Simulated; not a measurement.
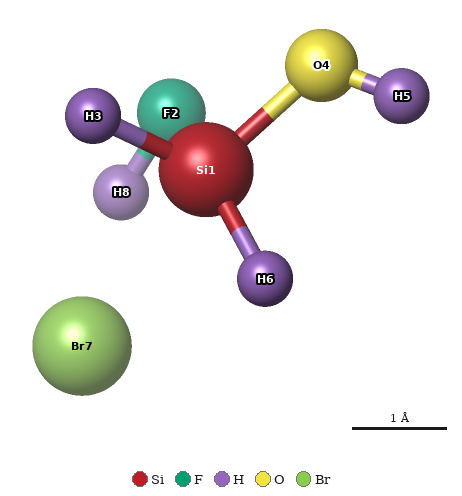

**Figure 1.** The starting structure (ball-and-stick view, seen at a tilt; atoms are numbered from 1 in the order of the input). Bond lengths as drawn: F–H 1.04 Å, H–O 0.96 Å, H–Si 1.47 to 1.48 Å and O–Si 1.66 Å.

## Molecular dynamics, with input and output: SiH$_{4}$BrOF (part 1 of 5)

SiH$_{4}$BrOF, computed with RKS B3LYP/def2-SVP.

It belongs to a series of runs on one base structure; here: dynamics from the highest image of the converged band. Figures and captions count atoms from 1; the log counts them from 0 in places.

Log:
```
Engine: dft, x86_64-unknown-linux-gnu
Functional definition: B3LYP
  parameter a0 = 0.2
  parameter ax = 0.72
  parameter ac = 0.81
  exchange = (1 - a0 - ax)*slater_x + ax*b88_x + a0*exact_x
  correlation = (1 - ac)*vwn_rpa_c + ac*lyp_c
1002 factors; integrals over basis functions are off by at most 3.9e-4 eV
mean field evaluation 1: about -82735.9264 eV, gradient 5.4e1 eV
mean field evaluation 2: about -82722.6916 eV, gradient 9.8e1 eV
mean field evaluation 4: about -82740.7921 eV, gradient 5.3e0 eV
mean field evaluation 8: about -82740.8383 eV, gradient 5.0e-2 eV
mean field evaluation 16: about -82740.8383 eV, gradient 2.9e-5 eV
mean field -82740.83833193 eV, -3040.6697249437 hartree, gradient 2.9e-5 eV, S^2 0.000000; 0 other end points of the search recorded, 0 dependent functions left out
the calculation of the forces begins
reference -82740.83856199 eV, -3040.6697333985 hartree; 35, 35 occupied and 63, 63 virtual orbitals, 1002 factors
md step     0: t =     0.00 fs  T =   300.0 K  F+E_penalty+E_count = -82740.83833193 eV  E_kin = 0.232668 eV  conserved = -82740.60566393 eV  (25 SCF iters)
these checks for a lower state are left out or cut short: starts, cluster_reference, orbital_swaps, neighbouring_geometries, increment
1002 factors; integrals over basis functions are off by at most 3.9e-4 eV
mean field -82740.83290729 eV, -3040.6695255920 hartree, gradient 2.2e-5 eV, S^2 0.000000; 0 other end points of the search recorded, 0 dependent functions left out
the calculation of the forces begins
reference -82740.83313737 eV, -3040.6695340472 hartree; 35, 35 occupied and 63, 63 virtual orbitals, 1002 factors
md step     1: t =     0.50 fs  T =   293.1 K  F+E_penalty+E_count = -82740.83290729 eV  E_kin = 0.227347 eV  conserved = -82740.60556049 eV  (26 SCF iters)
[... from here on the SCF iterations and repeated set-up lines of each step are left out, up to the last step ...]
md step     2: t =     1.00 fs  T =   273.8 K  F+E_penalty+E_count = -82740.81769696 eV  E_kin = 0.212315 eV  conserved = -82740.60538175 eV  (26 SCF iters)
md step     3: t =     1.50 fs  T =   245.2 K  F+E_penalty+E_count = -82740.79535649 eV  E_kin = 0.190192 eV  conserved = -82740.60516474 eV  (26 SCF iters)
md step     4: t =     2.00 fs  T =   211.8 K  F+E_penalty+E_count = -82740.76919166 eV  E_kin = 0.164246 eV  conserved = -82740.60494543 eV  (26 SCF iters)
md step     5: t =     2.50 fs  T =   177.7 K  F+E_penalty+E_count = -82740.74260022 eV  E_kin = 0.137849 eV  conserved = -82740.60475148 eV  (26 SCF iters)
md step     6: t =     3.00 fs  T =   147.0 K  F+E_penalty+E_count = -82740.71862116 eV  E_kin = 0.114019 eV  conserved = -82740.60460238 eV  (26 SCF iters)
md step     7: t =     3.50 fs  T =   122.6 K  F+E_penalty+E_count = -82740.69960958 eV  E_kin = 0.095100 eV  conserved = -82740.60450923 eV  (22 SCF iters)
md step     8: t =     4.00 fs  T =   106.5 K  F+E_penalty+E_count = -82740.68704766 eV  E_kin = 0.082573 eV  conserved = -82740.60447493 eV  (23 SCF iters)
md step     9: t =     4.50 fs  T =    99.3 K  F+E_penalty+E_count = -82740.68148708 eV  E_kin = 0.076991 eV  conserved = -82740.60449569 eV  (23 SCF iters)
md step    10: t =     5.00 fs  T =   100.6 K  F+E_penalty+E_count = -82740.68260042 eV  E_kin = 0.078037 eV  conserved = -82740.60456360 eV  (23 SCF iters)
md step    11: t =     5.50 fs  T =   109.1 K  F+E_penalty+E_count = -82740.68930487 eV  E_kin = 0.084636 eV  conserved = -82740.60466901 eV  (22 SCF iters)
md step    12: t =     6.00 fs  T =   122.6 K  F+E_penalty+E_count = -82740.69991966 eV  E_kin = 0.095117 eV  conserved = -82740.60480240 eV  (26 SCF iters)
md step    13: t =     6.50 fs  T =   138.4 K  F+E_penalty+E_count = -82740.71232993 eV  E_kin = 0.107376 eV  conserved = -82740.60495427 eV  (26 SCF iters)
md step    14: t =     7.00 fs  T =   153.5 K  F+E_penalty+E_count = -82740.72415655 eV  E_kin = 0.119043 eV  conserved = -82740.60511356 eV  (25 SCF iters)
md step    15: t =     7.50 fs  T =   164.6 K  F+E_penalty+E_count = -82740.73295756 eV  E_kin = 0.127694 eV  conserved = -82740.60526404 eV  (26 SCF iters)
md step    16: t =     8.00 fs  T =   169.1 K  F+E_penalty+E_count = -82740.73650359 eV  E_kin = 0.131123 eV  conserved = -82740.60538075 eV  (25 SCF iters)
md step    17: t =     8.50 fs  T =   164.7 K  F+E_penalty+E_count = -82740.73316614 eV  E_kin = 0.127732 eV  conserved = -82740.60543405 eV  (26 SCF iters)
md step    18: t =     9.00 fs  T =   150.9 K  F+E_penalty+E_count = -82740.72238965 eV  E_kin = 0.116999 eV  conserved = -82740.60539093 eV  (26 SCF iters)
md step    19: t =     9.50 fs  T =   128.8 K  F+E_penalty+E_count = -82740.70516160 eV  E_kin = 0.099929 eV  conserved = -82740.60523234 eV  (26 SCF iters)
md step    20: t =    10.00 fs  T =   102.2 K  F+E_penalty+E_count = -82740.68426322 eV  E_kin = 0.079295 eV  conserved = -82740.60496863 eV  (26 SCF iters)
md step    21: t =    10.50 fs  T =    76.6 K  F+E_penalty+E_count = -82740.66405437 eV  E_kin = 0.059404 eV  conserved = -82740.60465042 eV  (26 SCF iters)
md step    22: t =    11.00 fs  T =    58.4 K  F+E_penalty+E_count = -82740.64963367 eV  E_kin = 0.045267 eV  conserved = -82740.60436713 eV  (24 SCF iters)
md step    23: t =    11.50 fs  T =    53.2 K  F+E_penalty+E_count = -82740.64546163 eV  E_kin = 0.041247 eV  conserved = -82740.60421507 eV  (24 SCF iters)
md step    24: t =    12.00 fs  T =    64.0 K  F+E_penalty+E_count = -82740.65389786 eV  E_kin = 0.049640 eV  conserved = -82740.60425736 eV  (23 SCF iters)
md step    25: t =    12.50 fs  T =    90.0 K  F+E_penalty+E_count = -82740.67426965 eV  E_kin = 0.069780 eV  conserved = -82740.60448920 eV  (23 SCF iters)
md step    26: t =    13.00 fs  T =   126.5 K  F+E_penalty+E_count = -82740.70294655 eV  E_kin = 0.098107 eV  conserved = -82740.60483982 eV  (26 SCF iters)
md step    27: t =    13.50 fs  T =   166.6 K  F+E_penalty+E_count = -82740.73440951 eV  E_kin = 0.129205 eV  conserved = -82740.60520468 eV  (26 SCF iters)
md step    28: t =    14.00 fs  T =   202.9 K  F+E_penalty+E_count = -82740.76284028 eV  E_kin = 0.157351 eV  conserved = -82740.60548916 eV  (26 SCF iters)
md step    29: t =    14.50 fs  T =   229.4 K  F+E_penalty+E_count = -82740.78358536 eV  E_kin = 0.177947 eV  conserved = -82740.60563833 eV  (25 SCF iters)
md step    30: t =    15.00 fs  T =   242.9 K  F+E_penalty+E_count = -82740.79403766 eV  E_kin = 0.188394 eV  conserved = -82740.60564410 eV  (26 SCF iters)
md step    31: t =    15.50 fs  T =   242.8 K  F+E_penalty+E_count = -82740.79381728 eV  E_kin = 0.188285 eV  conserved = -82740.60553262 eV  (26 SCF iters)
md step    32: t =    16.00 fs  T =   230.9 K  F+E_penalty+E_count = -82740.78441044 eV  E_kin = 0.179063 eV  conserved = -82740.60534750 eV  (26 SCF iters)
md step    33: t =    16.50 fs  T =   210.7 K  F+E_penalty+E_count = -82740.76852232 eV  E_kin = 0.163390 eV  conserved = -82740.60513279 eV  (26 SCF iters)
md step    34: t =    17.00 fs  T =   186.3 K  F+E_penalty+E_count = -82740.74938294 eV  E_kin = 0.144455 eV  conserved = -82740.60492773 eV  (26 SCF iters)
md step    35: t =    17.50 fs  T =   161.7 K  F+E_penalty+E_count = -82740.73014102 eV  E_kin = 0.125383 eV  conserved = -82740.60475842 eV  (26 SCF iters)
md step    36: t =    18.00 fs  T =   140.3 K  F+E_penalty+E_count = -82740.71343372 eV  E_kin = 0.108794 eV  conserved = -82740.60463939 eV  (26 SCF iters)
md step    37: t =    18.50 fs  T =   124.5 K  F+E_penalty+E_count = -82740.70113974 eV  E_kin = 0.096565 eV  conserved = -82740.60457433 eV  (24 SCF iters)
md step    38: t =    19.00 fs  T =   115.7 K  F+E_penalty+E_count = -82740.69430097 eV  E_kin = 0.089742 eV  conserved = -82740.60455932 eV  (23 SCF iters)
md step    39: t =    19.50 fs  T =   114.2 K  F+E_penalty+E_count = -82740.69316786 eV  E_kin = 0.088581 eV  conserved = -82740.60458642 eV  (23 SCF iters)
md step    40: t =    20.00 fs  T =   119.5 K  F+E_penalty+E_count = -82740.69731435 eV  E_kin = 0.092667 eV  conserved = -82740.60464703 eV  (26 SCF iters)
md step    41: t =    20.50 fs  T =   130.3 K  F+E_penalty+E_count = -82740.70577104 eV  E_kin = 0.101037 eV  conserved = -82740.60473414 eV  (23 SCF iters)
md step    42: t =    21.00 fs  T =   144.8 K  F+E_penalty+E_count = -82740.71714209 eV  E_kin = 0.112299 eV  conserved = -82740.60484296 eV  (26 SCF iters)
md step    43: t =    21.50 fs  T =   160.8 K  F+E_penalty+E_count = -82740.72969673 eV  E_kin = 0.124728 eV  conserved = -82740.60496917 eV  (26 SCF iters)
md step    44: t =    22.00 fs  T =   175.8 K  F+E_penalty+E_count = -82740.74145490 eV  E_kin = 0.136348 eV  conserved = -82740.60510670 eV  (26 SCF iters)
md step    45: t =    22.50 fs  T =   187.0 K  F+E_penalty+E_count = -82740.75030635 eV  E_kin = 0.145062 eV  conserved = -82740.60524442 eV  (26 SCF iters)
md step    46: t =    23.00 fs  T =   191.9 K  F+E_penalty+E_count = -82740.75421070 eV  E_kin = 0.148849 eV  conserved = -82740.60536178 eV  (25 SCF iters)
md step    47: t =    23.50 fs  T =   188.4 K  F+E_penalty+E_count = -82740.75152104 eV  E_kin = 0.146091 eV  conserved = -82740.60542982 eV  (26 SCF iters)
md step    48: t =    24.00 fs  T =   175.4 K  F+E_penalty+E_count = -82740.74142736 eV  E_kin = 0.136010 eV  conserved = -82740.60541779 eV  (26 SCF iters)
md step    49: t =    24.50 fs  T =   153.6 K  F+E_penalty+E_count = -82740.72443175 eV  E_kin = 0.119133 eV  conserved = -82740.60529865 eV  (26 SCF iters)
md step    50: t =    25.00 fs  T =   125.9 K  F+E_penalty+E_count = -82740.70269756 eV  E_kin = 0.097626 eV  conserved = -82740.60507192 eV  (26 SCF iters)
md step    51: t =    25.50 fs  T =    97.0 K  F+E_penalty+E_count = -82740.68000482 eV  E_kin = 0.075230 eV  conserved = -82740.60477491 eV  (26 SCF iters)
md step    52: t =    26.00 fs  T =    73.0 K  F+E_penalty+E_count = -82740.66112374 eV  E_kin = 0.056637 eV  conserved = -82740.60448660 eV  (26 SCF iters)
md step    53: t =    26.50 fs  T =    59.7 K  F+E_penalty+E_count = -82740.65060345 eV  E_kin = 0.046302 eV  conserved = -82740.60430126 eV  (23 SCF iters)
md step    54: t =    27.00 fs  T =    60.7 K  F+E_penalty+E_count = -82740.65133490 eV  E_kin = 0.047044 eV  conserved = -82740.60429105 eV  (23 SCF iters)
md step    55: t =    27.50 fs  T =    76.1 K  F+E_penalty+E_count = -82740.66347406 eV  E_kin = 0.059006 eV  conserved = -82740.60446815 eV  (23 SCF iters)
md step    56: t =    28.00 fs  T =   102.5 K  F+E_penalty+E_count = -82740.68426784 eV  E_kin = 0.079492 eV  conserved = -82740.60477586 eV  (26 SCF iters)
md step    57: t =    28.50 fs  T =   133.8 K  F+E_penalty+E_count = -82740.70890995 eV  E_kin = 0.103795 eV  conserved = -82740.60511446 eV  (26 SCF iters)
md step    58: t =    29.00 fs  T =   163.3 K  F+E_penalty+E_count = -82740.73204762 eV  E_kin = 0.126662 eV  conserved = -82740.60538565 eV  (26 SCF iters)
md step    59: t =    29.50 fs  T =   185.4 K  F+E_penalty+E_count = -82740.74928941 eV  E_kin = 0.143762 eV  conserved = -82740.60552780 eV  (26 SCF iters)
md step    60: t =    30.00 fs  T =   196.8 K  F+E_penalty+E_count = -82740.75817588 eV  E_kin = 0.152646 eV  conserved = -82740.60552966 eV  (26 SCF iters)
md step    61: t =    30.50 fs  T =   197.3 K  F+E_penalty+E_count = -82740.75840513 eV  E_kin = 0.152986 eV  conserved = -82740.60541932 eV  (26 SCF iters)
md step    62: t =    31.00 fs  T =   188.5 K  F+E_penalty+E_count = -82740.75144234 eV  E_kin = 0.146196 eV  conserved = -82740.60524627 eV  (26 SCF iters)
md step    63: t =    31.50 fs  T =   173.7 K  F+E_penalty+E_count = -82740.73979611 eV  E_kin = 0.134738 eV  conserved = -82740.60505846 eV  (26 SCF iters)
md step    64: t =    32.00 fs  T =   156.5 K  F+E_penalty+E_count = -82740.72626958 eV  E_kin = 0.121376 eV  conserved = -82740.60489338 eV  (26 SCF iters)
md step    65: t =    32.50 fs  T =   140.0 K  F+E_penalty+E_count = -82740.71337628 eV  E_kin = 0.108605 eV  conserved = -82740.60477129 eV  (26 SCF iters)
md step    66: t =    33.00 fs  T =   126.8 K  F+E_penalty+E_count = -82740.70301376 eV  E_kin = 0.098318 eV  conserved = -82740.60469563 eV  (26 SCF iters)
md step    67: t =    33.50 fs  T =   118.3 K  F+E_penalty+E_count = -82740.69638063 eV  E_kin = 0.091721 eV  conserved = -82740.60466004 eV  (24 SCF iters)
md step    68: t =    34.00 fs  T =   115.3 K  F+E_penalty+E_count = -82740.69405382 eV  E_kin = 0.089399 eV  conserved = -82740.60465446 eV  (23 SCF iters)
md step    69: t =    34.50 fs  T =   117.9 K  F+E_penalty+E_count = -82740.69612940 eV  E_kin = 0.091459 eV  conserved = -82740.60467080 eV  (23 SCF iters)
md step    70: t =    35.00 fs  T =   125.9 K  F+E_penalty+E_count = -82740.70234258 eV  E_kin = 0.097637 eV  conserved = -82740.60470590 eV  (23 SCF iters)
md step    71: t =    35.50 fs  T =   138.4 K  F+E_penalty+E_count = -82740.71212049 eV  E_kin = 0.107359 eV  conserved = -82740.60476109 eV  (23 SCF iters)
md step    72: t =    36.00 fs  T =   154.4 K  F+E_penalty+E_count = -82740.72456712 eV  E_kin = 0.119726 eV  conserved = -82740.60484128 eV  (26 SCF iters)
md step    73: t =    36.50 fs  T =   172.1 K  F+E_penalty+E_count = -82740.73840904 eV  E_kin = 0.133459 eV  conserved = -82740.60494958 eV  (25 SCF iters)
md step    74: t =    37.00 fs  T =   189.4 K  F+E_penalty+E_count = -82740.75196483 eV  E_kin = 0.146881 eV  conserved = -82740.60508424 eV  (26 SCF iters)
md step    75: t =    37.50 fs  T =   203.7 K  F+E_penalty+E_count = -82740.76319981 eV  E_kin = 0.157966 eV  conserved = -82740.60523337 eV  (26 SCF iters)
md step    76: t =    38.00 fs  T =   212.2 K  F+E_penalty+E_count = -82740.76993054 eV  E_kin = 0.164560 eV  conserved = -82740.60537077 eV  (26 SCF iters)
md step    77: t =    38.50 fs  T =   212.4 K  F+E_penalty+E_count = -82740.77022193 eV  E_kin = 0.164759 eV  conserved = -82740.60546250 eV  (26 SCF iters)
md step    78: t =    39.00 fs  T =   203.0 K  F+E_penalty+E_count = -82740.76293362 eV  E_kin = 0.157466 eV  conserved = -82740.60546742 eV  (26 SCF iters)
md step    79: t =    39.50 fs  T =   184.3 K  F+E_penalty+E_count = -82740.74831943 eV  E_kin = 0.142963 eV  conserved = -82740.60535609 eV  (26 SCF iters)
md step    80: t =    40.00 fs  T =   159.0 K  F+E_penalty+E_count = -82740.72843394 eV  E_kin = 0.123305 eV  conserved = -82740.60512929 eV  (26 SCF iters)
md step    81: t =    40.50 fs  T =   131.8 K  F+E_penalty+E_count = -82740.70706149 eV  E_kin = 0.102229 eV  conserved = -82740.60483248 eV  (26 SCF iters)
md step    82: t =    41.00 fs  T =   108.8 K  F+E_penalty+E_count = -82740.68896677 eV  E_kin = 0.084413 eV  conserved = -82740.60455421 eV  (26 SCF iters)
md step    83: t =    41.50 fs  T =    95.6 K  F+E_penalty+E_count = -82740.67853963 eV  E_kin = 0.074146 eV  conserved = -82740.60439345 eV  (24 SCF iters)
md step    84: t =    42.00 fs  T =    95.3 K  F+E_penalty+E_count = -82740.67830146 eV  E_kin = 0.073888 eV  conserved = -82740.60441394 eV  (23 SCF iters)
md step    85: t =    42.50 fs  T =   107.5 K  F+E_penalty+E_count = -82740.68795010 eV  E_kin = 0.083340 eV  conserved = -82740.60460985 eV  (26 SCF iters)
md step    86: t =    43.00 fs  T =   128.3 K  F+E_penalty+E_count = -82740.70444902 eV  E_kin = 0.099542 eV  conserved = -82740.60490719 eV  (26 SCF iters)
md step    87: t =    43.50 fs  T =   152.1 K  F+E_penalty+E_count = -82740.72314077 eV  E_kin = 0.117941 eV  conserved = -82740.60520001 eV  (26 SCF iters)
md step    88: t =    44.00 fs  T =   172.7 K  F+E_penalty+E_count = -82740.73934266 eV  E_kin = 0.133942 eV  conserved = -82740.60540035 eV  (25 SCF iters)
md step    89: t =    44.50 fs  T =   186.0 K  F+E_penalty+E_count = -82740.74970432 eV  E_kin = 0.144236 eV  conserved = -82740.60546871 eV  (25 SCF iters)
md step    90: t =    45.00 fs  T =   190.1 K  F+E_penalty+E_count = -82740.75285538 eV  E_kin = 0.147439 eV  conserved = -82740.60541643 eV  (26 SCF iters)
md step    91: t =    45.50 fs  T =   185.7 K  F+E_penalty+E_count = -82740.74928796 eV  E_kin = 0.144001 eV  conserved = -82740.60528661 eV  (26 SCF iters)
md step    92: t =    46.00 fs  T =   174.9 K  F+E_penalty+E_count = -82740.74074130 eV  E_kin = 0.135611 eV  conserved = -82740.60513013 eV  (26 SCF iters)
md step    93: t =    46.50 fs  T =   160.5 K  F+E_penalty+E_count = -82740.72945145 eV  E_kin = 0.124467 eV  conserved = -82740.60498433 eV  (26 SCF iters)
md step    94: t =    47.00 fs  T =   145.3 K  F+E_penalty+E_count = -82740.71755907 eV  E_kin = 0.112690 eV  conserved = -82740.60486932 eV  (26 SCF iters)
md step    95: t =    47.50 fs  T =   131.5 K  F+E_penalty+E_count = -82740.70678595 eV  E_kin = 0.101997 eV  conserved = -82740.60478903 eV  (26 SCF iters)
md step    96: t =    48.00 fs  T =   120.7 K  F+E_penalty+E_count = -82740.69836162 eV  E_kin = 0.093626 eV  conserved = -82740.60473549 eV  (26 SCF iters)
md step    97: t =    48.50 fs  T =   114.0 K  F+E_penalty+E_count = -82740.69310691 eV  E_kin = 0.088406 eV  conserved = -82740.60470085 eV  (26 SCF iters)
md step    98: t =    49.00 fs  T =   112.0 K  F+E_penalty+E_count = -82740.69154609 eV  E_kin = 0.086866 eV  conserved = -82740.60467994 eV  (26 SCF iters)
md step    99: t =    49.50 fs  T =   115.1 K  F+E_penalty+E_count = -82740.69397815 eV  E_kin = 0.089305 eV  conserved = -82740.60467324 eV  (26 SCF iters)
md step   100: t =    50.00 fs  T =   123.5 K  F+E_penalty+E_count = -82740.70047145 eV  E_kin = 0.095786 eV  conserved = -82740.60468520 eV  (24 SCF iters)
md step   101: t =    50.50 fs  T =   136.8 K  F+E_penalty+E_count = -82740.71079654 eV  E_kin = 0.106074 eV  conserved = -82740.60472255 eV  (26 SCF iters)
md step   102: t =    51.00 fs  T =   154.1 K  F+E_penalty+E_count = -82740.72433161 eV  E_kin = 0.119541 eV  conserved = -82740.60479080 eV  (26 SCF iters)
md step   103: t =    51.50 fs  T =   174.2 K  F+E_penalty+E_count = -82740.73998841 eV  E_kin = 0.135096 eV  conserved = -82740.60489217 eV  (26 SCF iters)
md step   104: t =    52.00 fs  T =   194.9 K  F+E_penalty+E_count = -82740.75619980 eV  E_kin = 0.151179 eV  conserved = -82740.60502047 eV  (26 SCF iters)
md step   105: t =    52.50 fs  T =   213.9 K  F+E_penalty+E_count = -82740.77101744 eV  E_kin = 0.165856 eV  conserved = -82740.60516181 eV  (26 SCF iters)
md step   106: t =    53.00 fs  T =   228.3 K  F+E_penalty+E_count = -82740.78234128 eV  E_kin = 0.177049 eV  conserved = -82740.60529200 eV  (26 SCF iters)
md step   107: t =    53.50 fs  T =   235.9 K  F+E_penalty+E_count = -82740.78829830 eV  E_kin = 0.182918 eV  conserved = -82740.60538052 eV  (26 SCF iters)
md step   108: t =    54.00 fs  T =   235.1 K  F+E_penalty+E_count = -82740.78772414 eV  E_kin = 0.182330 eV  conserved = -82740.60539380 eV  (26 SCF iters)
md step   109: t =    54.50 fs  T =   226.1 K  F+E_penalty+E_count = -82740.78065162 eV  E_kin = 0.175342 eV  conserved = -82740.60530995 eV  (26 SCF iters)
md step   110: t =    55.00 fs  T =   210.8 K  F+E_penalty+E_count = -82740.76861337 eV  E_kin = 0.163482 eV  conserved = -82740.60513173 eV  (26 SCF iters)
md step   111: t =    55.50 fs  T =   193.0 K  F+E_penalty+E_count = -82740.75455425 eV  E_kin = 0.149656 eV  conserved = -82740.60489840 eV  (26 SCF iters)
md step   112: t =    56.00 fs  T =   177.3 K  F+E_penalty+E_count = -82740.74221664 eV  E_kin = 0.137540 eV  conserved = -82740.60467711 eV  (26 SCF iters)
md step   113: t =    56.50 fs  T =   168.3 K  F+E_penalty+E_count = -82740.73510124 eV  E_kin = 0.130560 eV  conserved = -82740.60454157 eV  (26 SCF iters)
md step   114: t =    57.00 fs  T =   168.7 K  F+E_penalty+E_count = -82740.73535361 eV  E_kin = 0.130815 eV  conserved = -82740.60453830 eV  (23 SCF iters)
md step   115: t =    57.50 fs  T =   178.5 K  F+E_penalty+E_count = -82740.74306802 eV  E_kin = 0.138406 eV  conserved = -82740.60466237 eV  (26 SCF iters)
md step   116: t =    58.00 fs  T =   195.3 K  F+E_penalty+E_count = -82740.75635098 eV  E_kin = 0.151489 eV  conserved = -82740.60486154 eV  (26 SCF iters)
md step   117: t =    58.50 fs  T =   215.4 K  F+E_penalty+E_count = -82740.77209913 eV  E_kin = 0.167036 eV  conserved = -82740.60506304 eV  (26 SCF iters)
md step   118: t =    59.00 fs  T =   234.5 K  F+E_penalty+E_count = -82740.78709347 eV  E_kin = 0.181886 eV  conserved = -82740.60520790 eV  (26 SCF iters)
```

Timing: the B3LYP/def2-SVP dynamics run behind this (8 atoms in its input) took 3.1 min of wall time on 2 threads of AMD EPYC 9R45 (Zen 5), with a peak memory of 0.23 GiB. Command: `dft run input.yaml --threads 2 --pin off --max-ram 3072MiB --backend cpu --events-out ev --progress --plain --runs-dir out`. The host was shared with other jobs. The program was a development build.
